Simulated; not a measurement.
# BH₃OF₂: molecular dynamics (part 1 of 4)

BH₃OF₂, computed with RKS B3LYP/6-31G*.

It belongs to a series of runs on one base structure; here: dynamics from the highest image of the converged band. Figures and captions count atoms from 1; the log counts them from 0 in places.

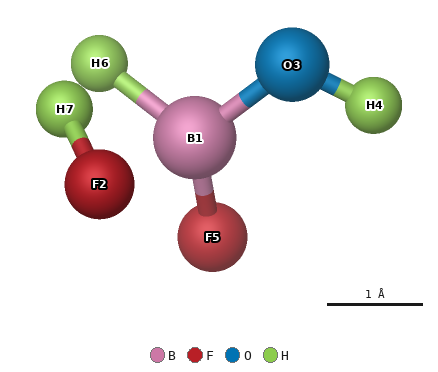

The structure as given in the input (ball-and-stick view, seen at a tilt; atoms are numbered from 1 in the order of the input).

### The input
```yaml
crystal:
  periodic: [false, false, false]
  atoms:
    - { symbol: B, position_ang: [0.09361, 0.201721, 0.042696] }
    - { symbol: F, position_ang: [0.043002, 0.091679, 1.686706] }
    - { symbol: O, position_ang: [1.318464, -0.138677, -0.453115] }
    - { symbol: H, position_ang: [1.271605, -0.933506, -1.00335] }
    - { symbol: F, position_ang: [-1.051378, -0.309454, -0.431334] }
    - { symbol: H, position_ang: [0.023088, 1.523367, 0.210195] }
    - { symbol: H, position_ang: [0.019906, 1.138469, 1.177502] }
basis:
  gaussian: { orbitals: "6-31G*" }
hamiltonian:
  xc: b3lyp
md:
  timestep: 0.5
  n_steps: 200
  ensemble: nve
  temperature: 100.0
  initial_velocities: maxwell_boltzmann
  seed: 2227
```

Hardware: 1 thread of Arm Neoverse V1, 24 GiB of memory available, shared host.

Launch command:
```bash
dft run input.yaml --threads 1 --pin off --max-ram 2048MiB --backend cpu --events-out ev --progress --plain --runs-dir out
```

### Log
```
Engine: dft, aarch64-unknown-linux-gnu
Functional definition: B3LYP
  parameter a0 = 0.2
  parameter ax = 0.72
  parameter ac = 0.81
  exchange = (1 - a0 - ax)*slater_x + ax*b88_x + a0*exact_x
  correlation = (1 - ac)*vwn_rpa_c + ac*lyp_c
675 factors; integrals over basis functions are off by at most 5.4e-4 eV
mean field evaluation 1: about -8202.6450 eV, gradient 5.5e1 eV
mean field evaluation 2: about -8196.6378 eV, gradient 8.1e1 eV
mean field evaluation 4: about -8207.2773 eV, gradient 2.7e0 eV
mean field evaluation 8: about -8207.2954 eV, gradient 4.0e-2 eV
mean field -8207.29543685 eV, -301.6125441996 hartree, gradient 2.7e-5 eV, S^2 0.000000; 0 other end points of the search recorded, 0 dependent functions left out
the calculation of the forces begins
reference -8207.29558788 eV, -301.6125497500 hartree; 17, 17 occupied and 49, 49 virtual orbitals, 675 factors
md step     0: t =     0.00 fs  T =   100.0 K  F+E_penalty+E_count = -8207.29543685 eV  E_kin = 0.064630 eV  conserved = -8207.23080685 eV  (23 SCF iters)
these checks for a lower state are left out or cut short: starts, cluster_reference, orbital_swaps, neighbouring_geometries, increment
675 factors; integrals over basis functions are off by at most 5.5e-4 eV
mean field evaluation 16: about -8207.2865 eV, gradient 9.1e-4 eV
mean field -8207.29479494 eV, -301.6125206100 hartree, gradient 7.9e-5 eV, S^2 0.000000; 0 other end points of the search recorded, 0 dependent functions left out
the calculation of the forces begins
reference -8207.29494585 eV, -301.6125261557 hartree; 17, 17 occupied and 49, 49 virtual orbitals, 675 factors
md step     1: t =     0.50 fs  T =    99.0 K  F+E_penalty+E_count = -8207.29479494 eV  E_kin = 0.063989 eV  conserved = -8207.23080597 eV  (26 SCF iters)
[... from here on the SCF iterations and repeated set-up lines of each step are left out, up to the last step ...]
md step     2: t =     1.00 fs  T =    96.1 K  F+E_penalty+E_count = -8207.29290099 eV  E_kin = 0.062102 eV  conserved = -8207.23079913 eV  (27 SCF iters)
md step     3: t =     1.50 fs  T =    91.4 K  F+E_penalty+E_count = -8207.28987188 eV  E_kin = 0.059085 eV  conserved = -8207.23078677 eV  (26 SCF iters)
md step     4: t =     2.00 fs  T =    85.3 K  F+E_penalty+E_count = -8207.28591053 eV  E_kin = 0.055140 eV  conserved = -8207.23077006 eV  (23 SCF iters)
md step     5: t =     2.50 fs  T =    78.2 K  F+E_penalty+E_count = -8207.28128773 eV  E_kin = 0.050537 eV  conserved = -8207.23075056 eV  (23 SCF iters)
md step     6: t =     3.00 fs  T =    70.5 K  F+E_penalty+E_count = -8207.27631715 eV  E_kin = 0.045587 eV  conserved = -8207.23073009 eV  (22 SCF iters)
md step     7: t =     3.50 fs  T =    62.8 K  F+E_penalty+E_count = -8207.27132683 eV  E_kin = 0.040616 eV  conserved = -8207.23071038 eV  (22 SCF iters)
md step     8: t =     4.00 fs  T =    55.6 K  F+E_penalty+E_count = -8207.26663184 eV  E_kin = 0.035939 eV  conserved = -8207.23069281 eV  (22 SCF iters)
md step     9: t =     4.50 fs  T =    49.3 K  F+E_penalty+E_count = -8207.26251232 eV  E_kin = 0.031834 eV  conserved = -8207.23067834 eV  (22 SCF iters)
md step    10: t =     5.00 fs  T =    44.1 K  F+E_penalty+E_count = -8207.25919941 eV  E_kin = 0.028532 eV  conserved = -8207.23066720 eV  (22 SCF iters)
md step    11: t =     5.50 fs  T =    40.6 K  F+E_penalty+E_count = -8207.25687119 eV  E_kin = 0.026212 eV  conserved = -8207.23065908 eV  (22 SCF iters)
md step    12: t =     6.00 fs  T =    38.7 K  F+E_penalty+E_count = -8207.25565751 eV  E_kin = 0.025004 eV  conserved = -8207.23065323 eV  (22 SCF iters)
md step    13: t =     6.50 fs  T =    38.7 K  F+E_penalty+E_count = -8207.25565193 eV  E_kin = 0.025003 eV  conserved = -8207.23064850 eV  (22 SCF iters)
md step    14: t =     7.00 fs  T =    40.7 K  F+E_penalty+E_count = -8207.25692857 eV  E_kin = 0.026285 eV  conserved = -8207.23064393 eV  (22 SCF iters)
md step    15: t =     7.50 fs  T =    44.8 K  F+E_penalty+E_count = -8207.25956022 eV  E_kin = 0.028922 eV  conserved = -8207.23063829 eV  (22 SCF iters)
md step    16: t =     8.00 fs  T =    51.1 K  F+E_penalty+E_count = -8207.26363704 eV  E_kin = 0.033007 eV  conserved = -8207.23063048 eV  (22 SCF iters)
md step    17: t =     8.50 fs  T =    59.8 K  F+E_penalty+E_count = -8207.26928372 eV  E_kin = 0.038664 eV  conserved = -8207.23061959 eV  (22 SCF iters)
md step    18: t =     9.00 fs  T =    71.3 K  F+E_penalty+E_count = -8207.27667429 eV  E_kin = 0.046069 eV  conserved = -8207.23060490 eV  (23 SCF iters)
md step    19: t =     9.50 fs  T =    85.8 K  F+E_penalty+E_count = -8207.28604407 eV  E_kin = 0.055458 eV  conserved = -8207.23058592 eV  (23 SCF iters)
md step    20: t =    10.00 fs  T =   103.9 K  F+E_penalty+E_count = -8207.29769796 eV  E_kin = 0.067135 eV  conserved = -8207.23056249 eV  (24 SCF iters)
md step    21: t =    10.50 fs  T =   126.1 K  F+E_penalty+E_count = -8207.31201381 eV  E_kin = 0.081479 eV  conserved = -8207.23053493 eV  (26 SCF iters)
md step    22: t =    11.00 fs  T =   153.1 K  F+E_penalty+E_count = -8207.32943886 eV  E_kin = 0.098935 eV  conserved = -8207.23050428 eV  (26 SCF iters)
md step    23: t =    11.50 fs  T =   185.7 K  F+E_penalty+E_count = -8207.35047627 eV  E_kin = 0.120004 eV  conserved = -8207.23047259 eV  (26 SCF iters)
md step    24: t =    12.00 fs  T =   224.7 K  F+E_penalty+E_count = -8207.37565783 eV  E_kin = 0.145215 eV  conserved = -8207.23044326 eV  (26 SCF iters)
md step    25: t =    12.50 fs  T =   270.9 K  F+E_penalty+E_count = -8207.40549898 eV  E_kin = 0.175078 eV  conserved = -8207.23042129 eV  (26 SCF iters)
md step    26: t =    13.00 fs  T =   325.0 K  F+E_penalty+E_count = -8207.44043481 eV  E_kin = 0.210022 eV  conserved = -8207.23041253 eV  (25 SCF iters)
md step    27: t =    13.50 fs  T =   387.3 K  F+E_penalty+E_count = -8207.48074804 eV  E_kin = 0.250326 eV  conserved = -8207.23042196 eV  (24 SCF iters)
md step    28: t =    14.00 fs  T =   458.1 K  F+E_penalty+E_count = -8207.52651857 eV  E_kin = 0.296070 eV  conserved = -8207.23044886 eV  (24 SCF iters)
md step    29: t =    14.50 fs  T =   537.2 K  F+E_penalty+E_count = -8207.57765698 eV  E_kin = 0.347175 eV  conserved = -8207.23048205 eV  (24 SCF iters)
md step    30: t =    15.00 fs  T =   624.5 K  F+E_penalty+E_count = -8207.63409270 eV  E_kin = 0.403596 eV  conserved = -8207.23049669 eV  (24 SCF iters)
md step    31: t =    15.50 fs  T =   720.5 K  F+E_penalty+E_count = -8207.69614052 eV  E_kin = 0.465678 eV  conserved = -8207.23046269 eV  (24 SCF iters)
md step    32: t =    16.00 fs  T =   827.1 K  F+E_penalty+E_count = -8207.76489631 eV  E_kin = 0.534526 eV  conserved = -8207.23037048 eV  (24 SCF iters)
md step    33: t =    16.50 fs  T =   946.9 K  F+E_penalty+E_count = -8207.84227605 eV  E_kin = 0.612013 eV  conserved = -8207.23026315 eV  (24 SCF iters)
md step    34: t =    17.00 fs  T =  1083.2 K  F+E_penalty+E_count = -8207.93027730 eV  E_kin = 0.700044 eV  conserved = -8207.23023305 eV  (24 SCF iters)
md step    35: t =    17.50 fs  T =  1236.6 K  F+E_penalty+E_count = -8208.02957651 eV  E_kin = 0.799217 eV  conserved = -8207.23035924 eV  (24 SCF iters)
md step    36: t =    18.00 fs  T =  1404.6 K  F+E_penalty+E_count = -8208.13841820 eV  E_kin = 0.907793 eV  conserved = -8207.23062537 eV  (24 SCF iters)
md step    37: t =    18.50 fs  T =  1581.3 K  F+E_penalty+E_count = -8208.25291178 eV  E_kin = 1.021992 eV  conserved = -8207.23092019 eV  (24 SCF iters)
md step    38: t =    19.00 fs  T =  1760.2 K  F+E_penalty+E_count = -8208.36871406 eV  E_kin = 1.137587 eV  conserved = -8207.23112691 eV  (24 SCF iters)
md step    39: t =    19.50 fs  T =  1936.6 K  F+E_penalty+E_count = -8208.48281211 eV  E_kin = 1.251604 eV  conserved = -8207.23120805 eV  (24 SCF iters)
md step    40: t =    20.00 fs  T =  2108.8 K  F+E_penalty+E_count = -8208.59413775 eV  E_kin = 1.362920 eV  conserved = -8207.23121738 eV  (24 SCF iters)
md step    41: t =    20.50 fs  T =  2276.9 K  F+E_penalty+E_count = -8208.70280521 eV  E_kin = 1.471556 eV  conserved = -8207.23124970 eV  (24 SCF iters)
md step    42: t =    21.00 fs  T =  2440.5 K  F+E_penalty+E_count = -8208.80867603 eV  E_kin = 1.577293 eV  conserved = -8207.23138317 eV  (24 SCF iters)
md step    43: t =    21.50 fs  T =  2597.1 K  F+E_penalty+E_count = -8208.91012940 eV  E_kin = 1.678485 eV  conserved = -8207.23164457 eV  (24 SCF iters)
md step    44: t =    22.00 fs  T =  2741.2 K  F+E_penalty+E_count = -8209.00363854 eV  E_kin = 1.771648 eV  conserved = -8207.23199093 eV  (24 SCF iters)
md step    45: t =    22.50 fs  T =  2865.7 K  F+E_penalty+E_count = -8209.08443808 eV  E_kin = 1.852124 eV  conserved = -8207.23231375 eV  (24 SCF iters)
md step    46: t =    23.00 fs  T =  2964.1 K  F+E_penalty+E_count = -8209.14819180 eV  E_kin = 1.915714 eV  conserved = -8207.23247796 eV  (24 SCF iters)
md step    47: t =    23.50 fs  T =  3033.6 K  F+E_penalty+E_count = -8209.19302256 eV  E_kin = 1.960622 eV  conserved = -8207.23240074 eV  (24 SCF iters)
md step    48: t =    24.00 fs  T =  3076.8 K  F+E_penalty+E_count = -8209.22067722 eV  E_kin = 1.988544 eV  conserved = -8207.23213344 eV  (27 SCF iters)
md step    49: t =    24.50 fs  T =  3100.5 K  F+E_penalty+E_count = -8209.23568691 eV  E_kin = 2.003841 eV  conserved = -8207.23184559 eV  (27 SCF iters)
md step    50: t =    25.00 fs  T =  3111.8 K  F+E_penalty+E_count = -8209.24285220 eV  E_kin = 2.011177 eV  conserved = -8207.23167559 eV  (27 SCF iters)
md step    51: t =    25.50 fs  T =  3115.7 K  F+E_penalty+E_count = -8209.24524488 eV  E_kin = 2.013652 eV  conserved = -8207.23159310 eV  (28 SCF iters)
md step    52: t =    26.00 fs  T =  3114.9 K  F+E_penalty+E_count = -8209.24459429 eV  E_kin = 2.013132 eV  conserved = -8207.23146270 eV  (28 SCF iters)
md step    53: t =    26.50 fs  T =  3113.2 K  F+E_penalty+E_count = -8209.24324475 eV  E_kin = 2.012044 eV  conserved = -8207.23120104 eV  (28 SCF iters)
md step    54: t =    27.00 fs  T =  3116.9 K  F+E_penalty+E_count = -8209.24534536 eV  E_kin = 2.014470 eV  conserved = -8207.23087557 eV  (26 SCF iters)
md step    55: t =    27.50 fs  T =  3133.7 K  F+E_penalty+E_count = -8209.25593528 eV  E_kin = 2.025303 eV  conserved = -8207.23063188 eV  (27 SCF iters)
md step    56: t =    28.00 fs  T =  3169.1 K  F+E_penalty+E_count = -8209.27877547 eV  E_kin = 2.048181 eV  conserved = -8207.23059426 eV  (27 SCF iters)
md step    57: t =    28.50 fs  T =  3223.9 K  F+E_penalty+E_count = -8209.31439300 eV  E_kin = 2.083576 eV  conserved = -8207.23081710 eV  (27 SCF iters)
md step    58: t =    29.00 fs  T =  3292.5 K  F+E_penalty+E_count = -8209.35921796 eV  E_kin = 2.127956 eV  conserved = -8207.23126233 eV  (27 SCF iters)
md step    59: t =    29.50 fs  T =  3364.3 K  F+E_penalty+E_count = -8209.40614735 eV  E_kin = 2.174338 eV  conserved = -8207.23180967 eV  (25 SCF iters)
md step    60: t =    30.00 fs  T =  3425.8 K  F+E_penalty+E_count = -8209.44638204 eV  E_kin = 2.214084 eV  conserved = -8207.23229760 eV  (27 SCF iters)
md step    61: t =    30.50 fs  T =  3465.0 K  F+E_penalty+E_count = -8209.47198019 eV  E_kin = 2.239412 eV  conserved = -8207.23256779 eV  (27 SCF iters)
md step    62: t =    31.00 fs  T =  3474.8 K  F+E_penalty+E_count = -8209.47830696 eV  E_kin = 2.245764 eV  conserved = -8207.23254331 eV  (27 SCF iters)
md step    63: t =    31.50 fs  T =  3454.9 K  F+E_penalty+E_count = -8209.46517656 eV  E_kin = 2.232875 eV  conserved = -8207.23230120 eV  (27 SCF iters)
md step    64: t =    32.00 fs  T =  3409.6 K  F+E_penalty+E_count = -8209.43568366 eV  E_kin = 2.203644 eV  conserved = -8207.23203966 eV  (27 SCF iters)
md step    65: t =    32.50 fs  T =  3344.3 K  F+E_penalty+E_count = -8209.39334193 eV  E_kin = 2.161437 eV  conserved = -8207.23190469 eV  (27 SCF iters)
md step    66: t =    33.00 fs  T =  3261.8 K  F+E_penalty+E_count = -8209.33997863 eV  E_kin = 2.108117 eV  conserved = -8207.23186147 eV  (27 SCF iters)
md step    67: t =    33.50 fs  T =  3163.3 K  F+E_penalty+E_count = -8209.27620624 eV  E_kin = 2.044446 eV  conserved = -8207.23175995 eV  (28 SCF iters)
md step    68: t =    34.00 fs  T =  3051.3 K  F+E_penalty+E_count = -8209.20358165 eV  E_kin = 1.972079 eV  conserved = -8207.23150244 eV  (28 SCF iters)
md step    69: t =    34.50 fs  T =  2932.0 K  F+E_penalty+E_count = -8209.12607598 eV  E_kin = 1.894958 eV  conserved = -8207.23111770 eV  (28 SCF iters)
md step    70: t =    35.00 fs  T =  2814.4 K  F+E_penalty+E_count = -8209.04966911 eV  E_kin = 1.818951 eV  conserved = -8207.23071843 eV  (27 SCF iters)
md step    71: t =    35.50 fs  T =  2708.1 K  F+E_penalty+E_count = -8208.98063489 eV  E_kin = 1.750216 eV  conserved = -8207.23041903 eV  (27 SCF iters)
md step    72: t =    36.00 fs  T =  2620.2 K  F+E_penalty+E_count = -8208.92372078 eV  E_kin = 1.693433 eV  conserved = -8207.23028823 eV  (27 SCF iters)
md step    73: t =    36.50 fs  T =  2554.1 K  F+E_penalty+E_count = -8208.88102105 eV  E_kin = 1.650688 eV  conserved = -8207.23033335 eV  (27 SCF iters)
md step    74: t =    37.00 fs  T =  2508.7 K  F+E_penalty+E_count = -8208.85184324 eV  E_kin = 1.621344 eV  conserved = -8207.23049875 eV  (27 SCF iters)
md step    75: t =    37.50 fs  T =  2480.1 K  F+E_penalty+E_count = -8208.83359285 eV  E_kin = 1.602915 eV  conserved = -8207.23067777 eV  (27 SCF iters)
md step    76: t =    38.00 fs  T =  2464.3 K  F+E_penalty+E_count = -8208.82344549 eV  E_kin = 1.592691 eV  conserved = -8207.23075419 eV  (27 SCF iters)
md step    77: t =    38.50 fs  T =  2459.3 K  F+E_penalty+E_count = -8208.82011498 eV  E_kin = 1.589436 eV  conserved = -8207.23067922 eV  (27 SCF iters)
md step    78: t =    39.00 fs  T =  2466.4 K  F+E_penalty+E_count = -8208.82454465 eV  E_kin = 1.594008 eV  conserved = -8207.23053658 eV  (24 SCF iters)
md step    79: t =    39.50 fs  T =  2488.2 K  F+E_penalty+E_count = -8208.83862783 eV  E_kin = 1.608126 eV  conserved = -8207.23050209 eV  (27 SCF iters)
md step    80: t =    40.00 fs  T =  2525.1 K  F+E_penalty+E_count = -8208.86264015 eV  E_kin = 1.631962 eV  conserved = -8207.23067766 eV  (27 SCF iters)
md step    81: t =    40.50 fs  T =  2572.7 K  F+E_penalty+E_count = -8208.89373732 eV  E_kin = 1.662742 eV  conserved = -8207.23099546 eV  (27 SCF iters)
md step    82: t =    41.00 fs  T =  2623.9 K  F+E_penalty+E_count = -8208.92706626 eV  E_kin = 1.695803 eV  conserved = -8207.23126304 eV  (27 SCF iters)
md step    83: t =    41.50 fs  T =  2672.4 K  F+E_penalty+E_count = -8208.95851612 eV  E_kin = 1.727159 eV  conserved = -8207.23135746 eV  (27 SCF iters)
md step    84: t =    42.00 fs  T =  2715.9 K  F+E_penalty+E_count = -8208.98658100 eV  E_kin = 1.755290 eV  conserved = -8207.23129120 eV  (27 SCF iters)
md step    85: t =    42.50 fs  T =  2755.8 K  F+E_penalty+E_count = -8209.01222957 eV  E_kin = 1.781066 eV  conserved = -8207.23116334 eV  (27 SCF iters)
md step    86: t =    43.00 fs  T =  2794.9 K  F+E_penalty+E_count = -8209.03741661 eV  E_kin = 1.806338 eV  conserved = -8207.23107870 eV  (28 SCF iters)
md step    87: t =    43.50 fs  T =  2835.1 K  F+E_penalty+E_count = -8209.06343571 eV  E_kin = 1.832336 eV  conserved = -8207.23109951 eV  (27 SCF iters)
md step    88: t =    44.00 fs  T =  2875.9 K  F+E_penalty+E_count = -8209.08991516 eV  E_kin = 1.858685 eV  conserved = -8207.23122974 eV  (27 SCF iters)
md step    89: t =    44.50 fs  T =  2914.0 K  F+E_penalty+E_count = -8209.11475449 eV  E_kin = 1.883341 eV  conserved = -8207.23141390 eV  (27 SCF iters)
md step    90: t =    45.00 fs  T =  2945.2 K  F+E_penalty+E_count = -8209.13502419 eV  E_kin = 1.903476 eV  conserved = -8207.23154803 eV  (27 SCF iters)
md step    91: t =    45.50 fs  T =  2966.2 K  F+E_penalty+E_count = -8209.14860097 eV  E_kin = 1.917072 eV  conserved = -8207.23152849 eV  (27 SCF iters)
md step    92: t =    46.00 fs  T =  2977.7 K  F+E_penalty+E_count = -8209.15578696 eV  E_kin = 1.924475 eV  conserved = -8207.23131217 eV  (27 SCF iters)
md step    93: t =    46.50 fs  T =  2984.4 K  F+E_penalty+E_count = -8209.15981139 eV  E_kin = 1.928809 eV  conserved = -8207.23100257 eV  (27 SCF iters)
md step    94: t =    47.00 fs  T =  2993.2 K  F+E_penalty+E_count = -8209.16527762 eV  E_kin = 1.934486 eV  conserved = -8207.23079139 eV  (27 SCF iters)
md step    95: t =    47.50 fs  T =  3008.8 K  F+E_penalty+E_count = -8209.17535823 eV  E_kin = 1.944562 eV  conserved = -8207.23079609 eV  (27 SCF iters)
md step    96: t =    48.00 fs  T =  3031.3 K  F+E_penalty+E_count = -8209.19009486 eV  E_kin = 1.959146 eV  conserved = -8207.23094926 eV  (24 SCF iters)
md step    97: t =    48.50 fs  T =  3057.8 K  F+E_penalty+E_count = -8209.20735077 eV  E_kin = 1.976268 eV  conserved = -8207.23108275 eV  (27 SCF iters)
md step    98: t =    49.00 fs  T =  3085.5 K  F+E_penalty+E_count = -8209.22525128 eV  E_kin = 1.994158 eV  conserved = -8207.23109367 eV  (27 SCF iters)
md step    99: t =    49.50 fs  T =  3114.2 K  F+E_penalty+E_count = -8209.24373567 eV  E_kin = 2.012726 eV  conserved = -8207.23100932 eV  (27 SCF iters)
md step   100: t =    50.00 fs  T =  3146.0 K  F+E_penalty+E_count = -8209.26420500 eV  E_kin = 2.033275 eV  conserved = -8207.23092961 eV  (26 SCF iters)
md step   101: t =    50.50 fs  T =  3182.8 K  F+E_penalty+E_count = -8209.28800571 eV  E_kin = 2.057057 eV  conserved = -8207.23094905 eV  (26 SCF iters)
md step   102: t =    51.00 fs  T =  3224.2 K  F+E_penalty+E_count = -8209.31493496 eV  E_kin = 2.083824 eV  conserved = -8207.23111145 eV  (27 SCF iters)
md step   103: t =    51.50 fs  T =  3266.5 K  F+E_penalty+E_count = -8209.34251384 eV  E_kin = 2.111116 eV  conserved = -8207.23139794 eV  (27 SCF iters)
md step   104: t =    52.00 fs  T =  3302.7 K  F+E_penalty+E_count = -8209.36627005 eV  E_kin = 2.134540 eV  conserved = -8207.23173016 eV  (27 SCF iters)
md step   105: t =    52.50 fs  T =  3325.1 K  F+E_penalty+E_count = -8209.38097607 eV  E_kin = 2.148987 eV  conserved = -8207.23198909 eV  (27 SCF iters)
md step   106: t =    53.00 fs  T =  3327.4 K  F+E_penalty+E_count = -8209.38253082 eV  E_kin = 2.150474 eV  conserved = -8207.23205715 eV  (27 SCF iters)
md step   107: t =    53.50 fs  T =  3307.8 K  F+E_penalty+E_count = -8209.36974672 eV  E_kin = 2.137847 eV  conserved = -8207.23189936 eV  (27 SCF iters)
md step   108: t =    54.00 fs  T =  3269.7 K  F+E_penalty+E_count = -8209.34482600 eV  E_kin = 2.113201 eV  conserved = -8207.23162454 eV  (27 SCF iters)
md step   109: t =    54.50 fs  T =  3218.8 K  F+E_penalty+E_count = -8209.31173895 eV  E_kin = 2.080317 eV  conserved = -8207.23142219 eV  (27 SCF iters)
```

Time and hardware: the B3LYP/6-31G* dynamics run behind this (7 atoms in its input) needed 5.7 min of wall time on one thread of Arm Neoverse V1. The machine was shared, and the program was a development build.
